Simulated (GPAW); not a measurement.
# Work function of Bi2Te3 quintuple layer monolayer at several levels, part 2 of 2

Aim: the work function of both faces of Bi2Te3 quintuple layer monolayer, and its spread over functionals and bases. Where a layer proves gapped, the work function hangs on where the smearing puts the Fermi level, and the band edges take its place.

GPAW 26.7.0; GPAW, PAW setups; layer in a repeated cell with vacuum, relaxation of atoms and in-plane cell (the session's first sound run).

So far, upper work function (eV): step 3 (the slab's potential, PBE, GPAW) 4.91; step 4 (GPAW, PAW setups) 5.22; step 5 (revPBE) 4.80.

**6. Self-consistent run: xc = "RPBE"**

Level of this step: GPAW, PAW setups; slab in vacuum (GPAW).

The same geometry under RPBE, to see how far the functional moves the levels against the vacuum.

Contents of run.py:

```python
import json
import numpy as np
from ase import Atoms
from gpaw import GPAW, PW

slab = Atoms(
    ['Te', 'Bi', 'Te', 'Bi', 'Te'],
    positions=[
        [-0.00000, 2.55298, 9.00000],
        [2.21094, 1.27649, 10.71829],
        [0.00000, -0.00000, 12.78066],
        [-0.00000, 2.55298, 14.84303],
        [2.21094, 1.27649, 16.56132]],
    cell=[[4.42188, -0.0, 0.0], [-2.21094, 3.82946, 0.0], [0.0, 0.0, 25.5613]],
    pbc=[True, True, False])

slab.calc = GPAW(mode=PW(400), xc='RPBE', kpts={'size': (9, 9, 1), 'gamma': True},
                 occupations={'name': 'fermi-dirac', 'width': 0.05}, nbands='160%',
                 convergence={'density': 1e-05}, maxiter=200,
                 poissonsolver={'dipolelayer': 'xy'},
                 symmetry={'tolerance': 1e-3}, txt='slab.txt')
result = {}
energy = slab.get_potential_energy()
fermi = slab.calc.get_fermi_level()
v = slab.calc.get_electrostatic_potential().mean((0, 1)) - fermi
n = slab.calc.get_pseudo_density().mean((0, 1))
L = slab.cell[2, 2]
z = np.arange(len(v)) * L / len(v)
low, high = slab.positions[:, 2].min(), slab.positions[:, 2].max()
below, above = np.interp([low - 6.8, high + 6.8], z, v)
slopes = [np.interp(x, z, np.gradient(v, z)) for x in (low - 6.8, high + 6.8)]
eps = np.array([[slab.calc.get_eigenvalues(k, s) for k in range(len(slab.calc.get_ibz_k_points()))]
                for s in range(slab.calc.get_number_of_spins())]) - fermi
top, bottom = eps[eps < 0].max(), eps[eps > 0].min()
dipole = slab.get_dipole_moment()[2]
print(f'energy {energy:.4f} eV, Fermi level {fermi:.4f} eV, dipole {dipole:.5f} e A')
print(f'potential 6.8 A off the faces, from the Fermi level: lower {below:.4f} eV, upper {above:.4f} eV')
print(f'slope of the potential there: lower {slopes[0]:.5f}, upper {slopes[1]:.5f} eV/A')
print(f'nearest levels on the mesh: {top:.4f} and {bottom:.4f} eV')
print('magnetic moment', round(slab.get_magnetic_moment(), 3))
result.update(energy=energy, fermi=fermi, dipole=dipole, below=below, above=above, slopes=slopes, edges=[top, bottom],
              z=z.tolist(), v=v.tolist(), n=n.tolist(), positions=slab.positions.tolist(),
              forces=slab.get_forces(apply_constraint=False).tolist(), moments=slab.get_magnetic_moments().tolist())
json.dump(result, open('result.json', 'w'))
```

Command:

```bash
OMP_NUM_THREADS=1 OPENBLAS_NUM_THREADS=1 python run.py
```

Log:

```text
energy -18.3665 eV, Fermi level -0.5760 eV, dipole -0.00065 e A
potential 6.8 A off the faces, from the Fermi level: lower 4.8000 eV, upper 4.7956 eV
slope of the potential there: lower 0.00007, upper -0.00007 eV/A
nearest levels on the mesh: -0.5593 and 0.4300 eV
magnetic moment 0.0
```

Wall time 80 s (1 thread of Arm Neoverse V1, shared host); peak memory 0.29 GiB.

Numbers from this step:

* dipole along the normal: -6.49e-4 e·Å
* levels nearest the Fermi level on the mesh: -0.5593, 0.4300 eV from the Fermi level
* upper work function: 4.796 eV
* lower work function: 4.800 eV
* upper ionisation energy: 5.355 eV

The highest filled level lies 0.559 eV under the Fermi level, so the ionisation energy from the upper face is 4.796 + 0.559 = 5.355 eV, against 5.436 eV in the base run.

**7. OptPBE vdW: xc = "optPBE-vdW"**

The same geometry under optPBE-vdW, to see how far the functional moves the levels against the vacuum (the van der Waals functionals take revPBE setups).

Edit run.py of step 6 so:

```diff
@@ -16,3 +16,3 @@
 
-slab.calc = GPAW(mode=PW(400), xc='RPBE', kpts={'size': (9, 9, 1), 'gamma': True},
+slab.calc = GPAW(mode=PW(400), xc='optPBE-vdW', kpts={'size': (9, 9, 1), 'gamma': True},
                  occupations={'name': 'fermi-dirac', 'width': 0.05}, nbands='160%',
```

Log:

```text
energy -95.8575 eV, Fermi level -0.7954 eV, dipole -0.00065 e A
potential 6.8 A off the faces, from the Fermi level: lower 5.0926 eV, upper 5.0882 eV
slope of the potential there: lower 0.00007, upper -0.00007 eV/A
nearest levels on the mesh: -0.5523 and 0.4216 eV
magnetic moment 0.0
```

Elapsed: 1.7 min, on 1 thread; peak memory 0.56 GiB.

Numbers from this step:

```
dipole along the normal                    : -6.51e-4 e·Å
levels nearest the Fermi level on the mesh : -0.5523, 0.4216 eV from the Fermi level
upper work function                        : 5.088 eV
lower work function                        : 5.093 eV
upper ionisation energy                    : 5.640 eV
```

The electrostatic potential energy of an electron (without an applied field's), less the Fermi level, planar mean oscillates, so the rows of the table below give means over windows of 2.02 Å about each position, cut where the curve ends. Its maxima inside the range that stand out by 2 % of the span (Å: eV): 9.8: -3.49, 11.8: -0.604, 13.7: -0.605, 15.8: -3.49. Its minima: 9.1: -11.9, 10.8: -12.7, 12.8: -11.7, 14.8: -12.7, 16.5: -11.9.

The electrostatic potential energy of an electron (without an applied field's), less the Fermi level, planar mean by z; means over each step:

```tsv
z (Å)	electrostatic potential energy of an electron (without an applied field's), less the Fermi level, planar mean (eV)
1.01	5.09
3.03	5.09
5.05	5.09
7.07	4.46
9.09	-5.94
11.11	-6.27
13.13	-5.43
15.15	-7.40
17.17	-3.13
19.19	4.99
21.21	5.09
23.23	5.09
25.25	5.09
```

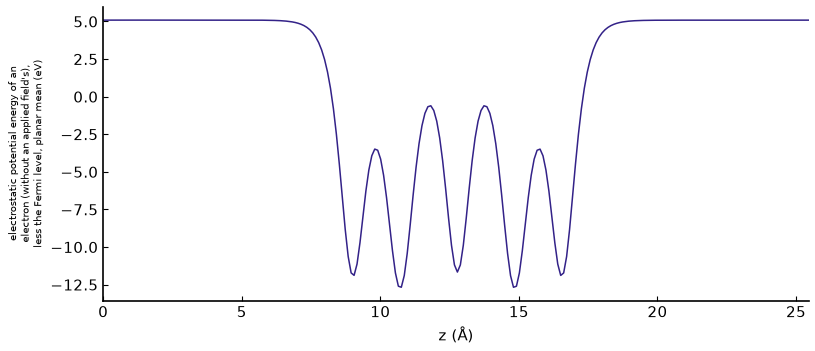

Electrostatic potential energy of an electron (without an applied field's), less the Fermi level, planar mean against z.

The highest filled level lies 0.552 eV under the Fermi level, so the ionisation energy from the upper face is 5.088 + 0.552 = 5.640 eV, against 5.436 eV in the base run.

**8. Self-consistent run: xc = "LDA"**

The same geometry under LDA, to see how far the functional moves the levels against the vacuum.

Edit run.py of step 7 so:

```diff
@@ -16,3 +16,3 @@
 
-slab.calc = GPAW(mode=PW(400), xc='optPBE-vdW', kpts={'size': (9, 9, 1), 'gamma': True},
+slab.calc = GPAW(mode=PW(400), xc='LDA', kpts={'size': (9, 9, 1), 'gamma': True},
                  occupations={'name': 'fermi-dirac', 'width': 0.05}, nbands='160%',
```

Log:

```text
energy -22.9354 eV, Fermi level -1.0076 eV, dipole -0.00067 e A
potential 6.8 A off the faces, from the Fermi level: lower 5.1886 eV, upper 5.1842 eV
slope of the potential there: lower 0.00007, upper -0.00007 eV/A
nearest levels on the mesh: -0.4795 and 0.3505 eV
magnetic moment 0.0
```

The job ended after 79 s (1 thread; peak memory 0.29 GiB).

Numbers from this step:

```
dipole along the normal                    : -6.69e-4 e·Å
levels nearest the Fermi level on the mesh : -0.4795, 0.3505 eV from the Fermi level
upper work function                        : 5.184 eV
lower work function                        : 5.189 eV
upper ionisation energy                    : 5.664 eV
```

The electrostatic potential energy of an electron (without an applied field's), less the Fermi level, planar mean oscillates, so the rows of the table below give means over windows of 2.02 Å about each position, cut where the curve ends. Its maxima inside the range that stand out by 2 % of the span (Å: eV): 9.8: -3.06, 11.8: -0.182, 13.7: -0.183, 15.8: -3.06. Its minima: 9.1: -11.5, 10.8: -12.2, 12.8: -11.3, 14.8: -12.2, 16.5: -11.6.

The electrostatic potential energy of an electron (without an applied field's), less the Fermi level, planar mean by z; means over each step:

```tsv
z (Å)	electrostatic potential energy of an electron (without an applied field's), less the Fermi level, planar mean (eV)
1.01	5.19
3.03	5.19
5.05	5.19
7.07	4.61
9.09	-5.60
11.11	-5.83
13.13	-5.04
15.15	-6.96
17.17	-2.86
19.19	5.10
21.21	5.18
23.23	5.18
25.25	5.18
```

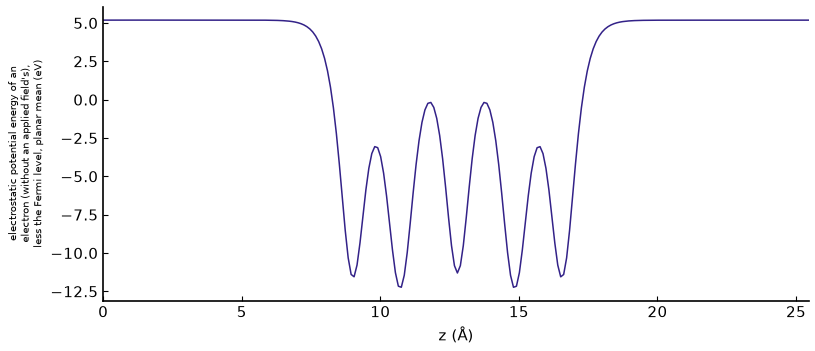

Electrostatic potential energy of an electron (without an applied field's), less the Fermi level, planar mean against z.

The highest filled level lies 0.480 eV under the Fermi level, so the ionisation energy from the upper face is 5.184 + 0.480 = 5.664 eV, against 5.436 eV in the base run.

**9. Real-space grid: mode = "fd"**

A real-space grid is a second complete basis, so it checks the plane-wave result.

Edit run.py of step 8 so:

```diff
@@ -3,3 +3,3 @@
 from ase import Atoms
-from gpaw import GPAW, PW
+from gpaw import GPAW
 
@@ -16,3 +16,3 @@
 
-slab.calc = GPAW(mode=PW(400), xc='LDA', kpts={'size': (9, 9, 1), 'gamma': True},
+slab.calc = GPAW(mode='fd', h=0.18, xc='PBE', kpts={'size': (9, 9, 1), 'gamma': True},
                  occupations={'name': 'fermi-dirac', 'width': 0.05}, nbands='160%',
```

Log:

```text
energy -20.1085 eV, Fermi level -4.9096 eV, dipole 0.00042 e A
potential 6.8 A off the faces, from the Fermi level: lower 4.9118 eV, upper 4.9074 eV
slope of the potential there: lower -0.00000, upper 0.00000 eV/A
nearest levels on the mesh: -0.5295 and 0.4006 eV
magnetic moment 0.0
```

The job ended after 4.4 min (1 thread; peak memory 0.93 GiB).

This step gave:

- dipole along the normal: 4.21e-4 e·Å
- levels nearest the Fermi level on the mesh: -0.5295, 0.4006 eV from the Fermi level
- upper work function: 4.907 eV
- lower work function: 4.912 eV
- upper ionisation energy: 5.437 eV

The highest filled level lies 0.530 eV under the Fermi level, so the ionisation energy from the upper face is 4.907 + 0.530 = 5.437 eV, against 5.436 eV in the base run.

**10. Atomic orbitals: mode = "lcao"**

Atom-centred orbitals end a few angstrom from the surface, which tests how much the density's tail matters.

Edit run.py of step 9 so:

```diff
@@ -16,4 +16,4 @@
 
-slab.calc = GPAW(mode='fd', h=0.18, xc='PBE', kpts={'size': (9, 9, 1), 'gamma': True},
-                 occupations={'name': 'fermi-dirac', 'width': 0.05}, nbands='160%',
+slab.calc = GPAW(mode='lcao', basis='dzp', h=0.18, xc='PBE', kpts={'size': (9, 9, 1), 'gamma': True},
+                 occupations={'name': 'fermi-dirac', 'width': 0.05}, nbands='120%',
                  convergence={'density': 1e-05}, maxiter=200,
```

Log:

```text
energy -17.1877 eV, Fermi level -4.6949 eV, dipole 0.00042 e A
potential 6.8 A off the faces, from the Fermi level: lower 4.6971 eV, upper 4.6926 eV
slope of the potential there: lower -0.00000, upper -0.00000 eV/A
nearest levels on the mesh: -0.5585 and 0.4319 eV
magnetic moment 0.0
```

The job ended after 36 s (1 thread; peak memory 0.35 GiB).

Numbers from this step:

- dipole along the normal: 4.22e-4 e·Å
- levels nearest the Fermi level on the mesh: -0.5585, 0.4319 eV from the Fermi level
- upper work function: 4.693 eV
- lower work function: 4.697 eV
- upper ionisation energy: 5.251 eV

The electrostatic potential energy of an electron (without an applied field's), less the Fermi level, planar mean oscillates, so the rows of the table below give means over windows of 1.95 Å about each position, cut where the curve ends. Its maxima inside the range that stand out by 2 % of the span (Å: eV): 9.9: -3.62, 11.8: -0.669, 13.8: -0.670, 15.7: -3.63. Its minima: 9.1: -12.0, 10.7: -12.8, 12.8: -11.7, 14.8: -12.8, 16.5: -12.0.

Electrostatic potential energy of an electron (without an applied field's), less the Fermi level, planar mean against z; means over each step:

```tsv
z (Å)	electrostatic potential energy of an electron (without an applied field's), less the Fermi level, planar mean (eV)
0.97	4.70
2.92	4.70
4.87	4.70
6.82	4.49
8.77	-5.19
10.72	-7.05
12.67	-5.62
14.62	-6.73
16.57	-5.90
18.52	4.27
20.47	4.69
22.42	4.69
24.38	4.69
```

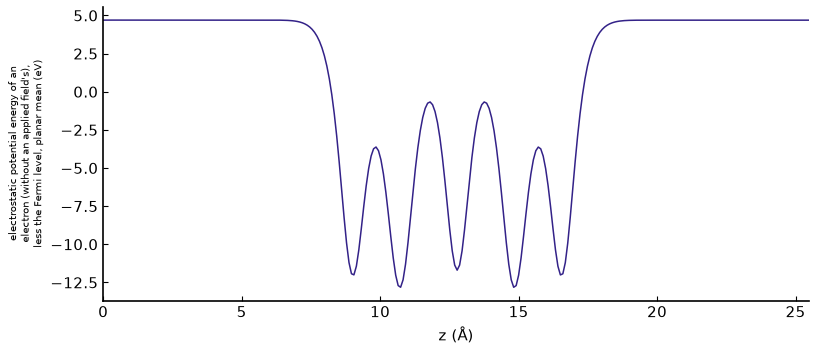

Electrostatic potential energy of an electron (without an applied field's), less the Fermi level, planar mean, plotted against z.

The highest filled level lies 0.558 eV under the Fermi level, so the ionisation energy from the upper face is 4.693 + 0.558 = 5.251 eV, against 5.436 eV in the base run.

**11. The ladder**

Times are for 1 thread of Arm Neoverse V1, shared host. Results by setting:

```tsv
no.	run	upper ionisation energy (eV)	time	memory (GiB)
1	pw	5.436	80 s	0.29
2	vdW DF2	5.769	97 s	0.56
3	revPBE	5.352	81 s	0.29
4	RPBE	5.355	80 s	0.29
5	optPBE vdW	5.640	1.7 min	0.56
6	LDA	5.664	79 s	0.29
7	fd	5.437	4.4 min	0.93
8	lcao	5.251	36 s	0.35
```

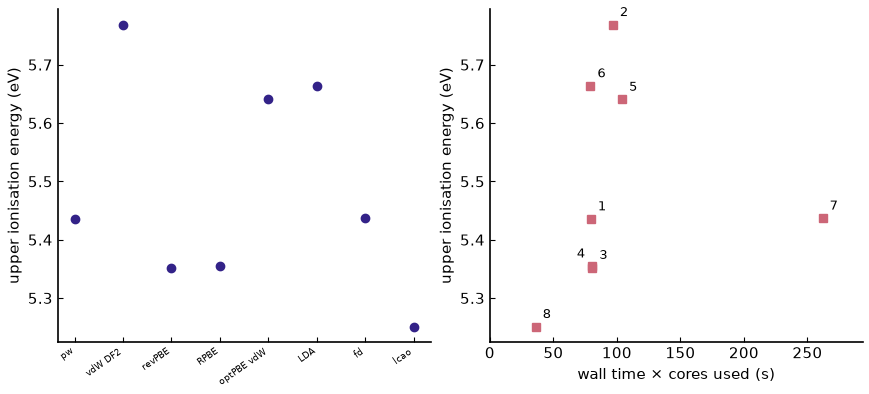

The series as plots; the last panel sets the first result against cost, with the runs numbered as in the table.

**12. Side by side**

Results and costs are gathered.

This step: comparison of work functions, dipole and cost (GPAW 26.7.0).

Ladder, by row:

```tsv
step	code	work function, upper (eV)	work function, lower (eV)	dipole (e Å)	wall time (s)	peak memory (GiB)	threads
pw	GPAW	4.906	4.911	-6.53e-4	79.61	0.29	1
vdW-DF2	GPAW	5.216	5.22	-6.51e-4	96.91	0.56	1
revPBE	GPAW	4.8	4.805	-6.50e-4	80.7	0.29	1
RPBE	GPAW	4.796	4.8	-6.49e-4	80.26	0.29	1
optPBE-vdW	GPAW	5.088	5.093	-6.51e-4	104.1	0.56	1
LDA	GPAW	5.184	5.189	-6.69e-4	79.22	0.29	1
fd	GPAW	4.907	4.912	4.21e-4	262	0.93	1
lcao	GPAW	4.693	4.697	4.22e-4	36.17	0.35	1
```

**13. Outcome**

```yaml
work_function_both_faces_fermi_level_placed_in_the_gap_by_the_smearing: 4.91 eV
ionisation_energy_from_the_upper_face_highest_filled_level_on_the_mesh: 5.44 eV
electron_affinity_from_the_upper_face_lowest_empty_kohn_sham_level_on_the_mesh: 4.51 eV
dipole_along_the_normal: -6.5e-4 e Å, near the numerical noise
```

What this shows: With plane waves and PBE the ionisation energy from the upper face is 5.44 eV and the Kohn-Sham electron affinity 4.51 eV. The levels nearest the Fermi level on the mesh lie 0.930 eV apart, so the slab is gapped there: the smearing puts the Fermi level inside the gap, and from either face the ionisation energy is the work function plus 0.53 eV. Both are Kohn-Sham levels on the mesh, and semilocal gaps are too small, so the affinity tends to come out too large and the ionisation energy too small. Work functions of a gapped slab move with the place of the Fermi level in the gap; over the runs without a planted fault the highest filled level on the mesh lies 5.25 (lcao) to 5.77 eV (vdW-DF2) under the upper vacuum level. With elements this heavy, spin-orbit coupling can move band edges by tenths of an eV. The small printed dipole stands for a step of 7.0 meV from the lower to the upper face, and the probes find -4.4 meV; values this small are near the numerical noise of both. The layer's cell and atoms come from the relaxation; spin-orbit coupling and temperature are left out.

[Logs are printed without paths, hosts, clocks, repeated set-up lines and the standing remarks that a program may print on its own settings, such as how far it seeks lower states.]

[Hosts, paths, dates, database ids (printed as entryN), source tags and the programs' standing remarks are cut or masked in the printed files.]
